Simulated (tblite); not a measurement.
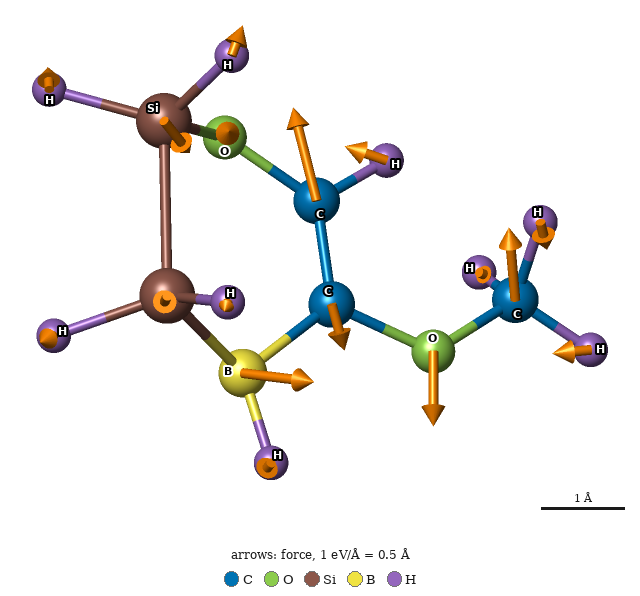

Starting geometry of C$_{3}$H$_{9}$BO$_{2}$Si$_{2}$ with the computed forces as orange arrows. A ball-and-stick model, seen from a free direction.

The calculation used GFN2-xTB geometry optimisation, gas phase in tblite 0.8.0. 

**What follows when this structure is relaxed?**

It isn't relaxed: the largest force vector, on a C atom, is 2.35 eV/Å. The final displacements have little in common with the starting forces (cosine between the two patterns 0.27). Over 111 geometry steps the energy falls by 1.234 eV. An O atom moves most after the best rigid fit: 0.76 Å. Largest moves by element: O 0.76 Å, H 0.70 Å, B 0.63 Å, C 0.42 Å, Si 0.15 Å. Among the contacts that change: O–Si 1.762 → 1.659 Å, C–O 1.369 → 1.326 Å, C–H 1.137 → 1.096 Å, C–C 1.323 → 1.361 Å. Among the angles between lasting bonds that change: Si–Si–H 106.8° → 121.4°, Si–Si–H 106.5° → 120.8°, C–O–Si 123.5° → 137.2°. Among other motions, torsion angles change about C–O by about 50°, O–Si by about 45°. The run took 1.6 s on 1 thread of Arm Neoverse N1 (shared host).
